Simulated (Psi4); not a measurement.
# BLYP/6-31G(d) (spherical functions) run of CH2BCl2F (SMILES FB(Cl)CCl)

Aim: the energy change on altering one bond length of CH2BCl2F at BLYP/6-31G* (spherical functions), from 2 runs. The job is set up through a QCSchema input.

The calculation is run with Psi4 1.11.

## (1) Starting point

The species is CH2BCl2F (7 atoms), meant as a singlet with charge 0. As SMILES, `FB(Cl)CCl`. The coordinates come from a PBE0-D4/def2-TZVP relaxation. This is one conformer, not always the lowest.

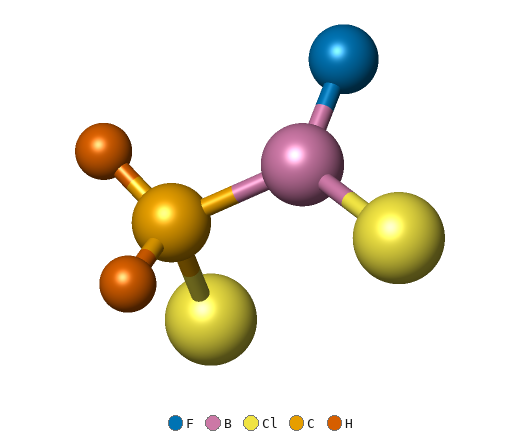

The structure, seen from a chosen angle (fluorine blue, boron pink, chlorine yellow, carbon amber, hydrogen orange).

## (2) A single-point energy at BLYP/6-31G(d) (spherical functions)

The input, input.json:

```json
{
  "schema_name": "qcschema_input",
  "schema_version": 1,
  "molecule": {
    "schema_name": "qcschema_molecule",
    "schema_version": 2,
    "symbols": ["F", "B", "Cl", "C", "Cl", "H", "H"],
    "geometry": [2.73896905, -1.45168761, 1.925064, 0.6706638, -1.41143644, 0.54820955, -0.46959694, -4.27777303, -0.63022366, -0.67406531, 1.16426027, -0.04006219, 0.91595025, 2.27485231, -2.82211699, -0.3960866, 2.57815335, 1.4303337, -2.67018301, 0.99512978, -0.49756489],
    "molecular_charge": 0,
    "molecular_multiplicity": 1,
    "fix_symmetry": "c1"
  },
  "driver": "energy",
  "model": {
    "method": "blyp",
    "basis": "6-31G*"
  },
  "keywords": {
    "puream": true,
    "e_convergence": 1e-09,
    "d_convergence": 1e-08,
    "scf_type": "pk",
    "dft_radial_points": 99,
    "dft_spherical_points": 590,
    "scf_properties": ["LOWDIN_CHARGES", "DIPOLE", "WIBERG_LOWDIN_INDICES"]
  }
}
```

On the command line:

```
$ psi4 --qcschema input.json -n 1 --memory 2200MB
```

stdout, shortened:

```text
[...]
  Running in c1 symmetry.
[...]
  Nuclear repulsion =  251.699498220549771
[...]
  Multiplicity = 1
[...]
  Nalpha       = 28
  Nbeta        = 28
[...]
    Number of basis functions: 82
[...]
   @RKS iter   1: -1084.18852924481757   -2.54313e-02   8.01212e-03 DIIS/ADIIS
[...]
   @RKS iter  12: -1084.40319598937276   -5.45697e-12   5.11607e-09 DIIS
[...]
    Orbital Energies [Eh]
    ---------------------
    Doubly Occupied:
       1A   -100.735893     2A   -100.733516     3A    -24.329296
       4A     -9.969951     5A     -9.182796     6A     -9.178095
       7A     -7.012941     8A     -7.012166     9A     -7.007520
      10A     -7.005203    11A     -7.000300    12A     -6.999771
      13A     -6.639573    14A     -1.123492    15A     -0.788208
      16A     -0.767176    17A     -0.616850    18A     -0.498221
      19A     -0.438491    20A     -0.428598    21A     -0.413812
      22A     -0.393847    23A     -0.379422    24A     -0.329914
      25A     -0.304584    26A     -0.286522    27A     -0.261988
      28A     -0.254100
[...]
  @RKS Final Energy: -1084.40319598937276
   => Energetics <=
    Nuclear Repulsion Energy =            251.6994982205497706
    One-Electron Energy =               -1996.9244741495158451
    Two-Electron Energy =                 738.0595427313377286
    DFT Exchange-Correlation Energy =     -77.2377627917442595
    Empirical Dispersion Energy =           0.0000000000000000
    VV10 Nonlocal Energy =                  0.0000000000000000
    Total Energy =                      -1084.4031959893727617
[...]
 Multipole Moments:
 ------------------------------------------------------------------------------------
     Multipole            Electronic (a.u.)      Nuclear  (a.u.)        Total (a.u.)
 ------------------------------------------------------------------------------------
 L = 1.  Multiply by 2.5417464519 to convert [e a0] to [Debye]
 Dipole X            :          2.4588296           -2.8937503           -0.4349208
 Dipole Y            :         -3.1129538            3.3574661            0.2445123
 Dipole Z            :          0.2611437            0.2293251            0.4904687
 Magnitude           :                                                    0.6996441
[...]
```

The result, in JSON:

```text
{
 "driver": "energy",
 "model": {
  "method": "blyp",
  "basis": "6-31G*"
 },
 "success": true,
 "return_result": -1084.4031959893728,
 "properties": {
  "calcinfo_nbasis": 82,
  "calcinfo_nmo": 82,
  "calcinfo_nalpha": 28,
  "calcinfo_nbeta": 28,
  "calcinfo_natom": 7,
  "nuclear_repulsion_energy": 251.69949822054977,
  "return_energy": -1084.4031959893728,
  "scf_one_electron_energy": -1996.9244741495158,
  "scf_two_electron_energy": 738.0595427313377,
  "scf_xc_energy": -77.23776279174426,
  "scf_dipole_moment": [-0.4349207527673782, 0.24451226678150784, 0.4904687420716285],
  "scf_total_energy": -1084.4031959893728,
  "scf_iterations": 12
 }
}
```

Wall time 22 s (1 thread of Intel Xeon Platinum 8259CL at 2.50GHz (Skylake/Cascade Lake), shared host); peak memory 1 GiB.

## (3) The distorted shape: energy and forces at BLYP/6-31G(d) (spherical functions)

The input, input.json:

```json
{
 "schema_name": "qcschema_input",
 "schema_version": 1,
 "molecule": {
  "schema_name": "qcschema_molecule",
  "schema_version": 2,
  "symbols": ["F", "B", "Cl", "C", "Cl", "H", "H"],
  "geometry": [3.33781947, -1.40094657, 2.06231859, 1.26951423, -1.36069541, 0.68546414, 0.12925349, -4.22703199, -0.49296907, -0.07521488, 1.2150013, 0.09719239, 1.51480068, 2.32559334, -2.68486241, 0.20276383, 2.62889439, 1.56758829, -2.67018301, 0.99512978, -0.49756489],
  "molecular_charge": 0,
  "molecular_multiplicity": 1,
  "fix_symmetry": "c1"
 },
 "driver": "gradient",
 "model": {
  "method": "blyp",
  "basis": "6-31G*"
 },
 "keywords": {
  "puream": true,
  "e_convergence": 1e-09,
  "d_convergence": 1e-08,
  "scf_type": "pk",
  "dft_radial_points": 99,
  "dft_spherical_points": 590,
  "scf_properties": ["QUADRUPOLE", "LOWDIN_CHARGES", "DIPOLE"]
 }
}
```

On the command line:

```
$ psi4 --qcschema input.json -n 1 --memory 2200MB
```

stdout, shortened:

```text
[...]
  Running in c1 symmetry.
[...]
  Nuclear repulsion =  250.303041124229225
[...]
  Multiplicity = 1
[...]
  Nalpha       = 28
  Nbeta        = 28
[...]
    Number of basis functions: 82
[...]
   @RKS iter   1: -1084.16081915383756   -8.78579e-02   7.77284e-03 DIIS/ADIIS
[...]
   @RKS iter  12: -1084.37005285519786   -1.40972e-11   7.85218e-09 DIIS
[...]
  @RKS Final Energy: -1084.37005285519786
   => Energetics <=
    Nuclear Repulsion Energy =            250.3030411242292246
    One-Electron Energy =               -1994.1233471288555847
    Two-Electron Energy =                 736.5969982643678122
    DFT Exchange-Correlation Energy =     -77.1467451149392929
    Empirical Dispersion Energy =           0.0000000000000000
    VV10 Nonlocal Energy =                  0.0000000000000000
    Total Energy =                      -1084.3700528551978550
[...]
 Multipole Moments:
 ------------------------------------------------------------------------------------
     Multipole            Electronic (a.u.)      Nuclear  (a.u.)        Total (a.u.)
 ------------------------------------------------------------------------------------
 L = 1.  Multiply by 2.5417464519 to convert [e a0] to [Debye]
 Dipole X            :          2.8534784           -3.1960254           -0.3425470
 Dipole Y            :         -3.0703378            3.3318541            0.2615162
 Dipole Z            :          0.3086284            0.1600446            0.4686730
 Magnitude           :                                                    0.6366974
 L = 2.  Multiply by 1.3450342976 to convert [e a0^2] to [Debye ang]
 Quadrupole XX       :       -118.4803068           87.6470473          -30.8332595
 Quadrupole XY       :        -42.4176852           41.7871080           -0.6305772
[...]
  -Total Gradient:
     Atom            X                  Y                   Z
    ------   -----------------  -----------------  -----------------
       1       -0.014003887921    -0.001314222128    -0.009863786317
       2        0.010634084360    -0.001161872826     0.003154940358
       3        0.004574510808     0.012853181594     0.004994892427
       4        0.079466154180     0.009239609489     0.013255490958
       5       -0.006658429971    -0.007217030995     0.014153062333
       6        0.005465652108    -0.005229563823    -0.003762602311
       7       -0.079473972676    -0.007148473968    -0.021911305793
[...]
```

The result, in JSON:

```text
{
 "driver": "gradient",
 "model": {
  "method": "blyp",
  "basis": "6-31G*"
 },
 "success": true,
 "return_result": [-0.014003887920849778, -0.0013142221276735734, -0.009863786317256262, 0.010634084359650853, -0.0011618728256715671, 0.0031549403577480345, 0.004574510808432783, 0.012853181593567325, 0.00499489242738331, 0.07946615417957115, 0.009239609488511082, 0.0132554909575037, -0.006658429970568133, -0.007217030995175004, 0.014153062332762895, 0.005465652108262595, -0.005229563823407696, -0.0037626023114401275, -0.07947397267630132, -0.0071484739675917175, -0.021911305792543946],
 "properties": {
  "calcinfo_nbasis": 82,
  "calcinfo_nmo": 82,
  "calcinfo_nalpha": 28,
  "calcinfo_nbeta": 28,
  "calcinfo_natom": 7,
  "nuclear_repulsion_energy": 250.30304112422922,
  "return_energy": -1084.3700528551979,
  "return_gradient": [-0.014003887920849778, -0.0013142221276735734, -0.009863786317256262, 0.010634084359650853, -0.0011618728256715671, 0.0031549403577480345, 0.004574510808432783, 0.012853181593567325, 0.00499489242738331, 0.07946615417957115, 0.009239609488511082, 0.0132554909575037, -0.006658429970568133, -0.007217030995175004, 0.014153062332762895, 0.005465652108262595, -0.005229563823407696, -0.0037626023114401275, -0.07947397267630132, -0.0071484739675917175, -0.021911305792543946],
  "scf_one_electron_energy": -1994.1233471288556,
  "scf_two_electron_energy": 736.5969982643678,
  "scf_xc_energy": -77.14674511493929,
  "scf_dipole_moment": [-0.342547004505549, 0.26151623182858863, 0.46867298872304153],
  "scf_total_energy": -1084.3700528551979,
  "scf_total_gradient": [-0.014003887920849778, -0.0013142221276735734, -0.009863786317256262, 0.010634084359650853, -0.0011618728256715671, 0.0031549403577480345, 0.004574510808432783, 0.012853181593567325, 0.00499489242738331, 0.07946615417957115, 0.009239609488511082, 0.0132554909575037, -0.006658429970568133, -0.007217030995175004, 0.014153062332762895, 0.005465652108262595, -0.005229563823407696, -0.0037626023114401275, -0.07947397267630132, -0.0071484739675917175, -0.021911305792543946],
  "scf_iterations": 12
 }
}
```

Wall time 34 s (1 thread of Intel Xeon Platinum 8259CL at 2.50GHz (Skylake/Cascade Lake), shared host); peak memory 1 GiB.

## (4) Outcome

At BLYP/6-31G* (spherical functions):

```
                                                         quantity           value
                                        first shape: total energy  -1084.40320 Eh
                                       first shape: dipole moment          1.78 D
                                         first shape: HOMO energy        -6.91 eV
                                         first shape: LUMO energy        -1.88 eV
                                       first shape: HOMO–LUMO gap         5.04 eV
                                    distorted shape: total energy  -1084.37005 Eh
                                   distorted shape: dipole moment          1.62 D
                                     distorted shape: HOMO energy        -6.95 eV
                                     distorted shape: LUMO energy        -1.91 eV
                                   distorted shape: HOMO–LUMO gap         5.04 eV
                        distorted shape: largest force on an atom      4.255 eV/Å
energy change with the C4–H7 bond stretched from 1.087 to 1.414 Å        0.902 eV
```

**Reading.** With the C4–H7 bond stretched from 1.087 to 1.414 Å the energy rises by 0.90 eV (87.0 kJ/mol). The first shape isn't relaxed at this level, so the change isn't measured from a minimum.
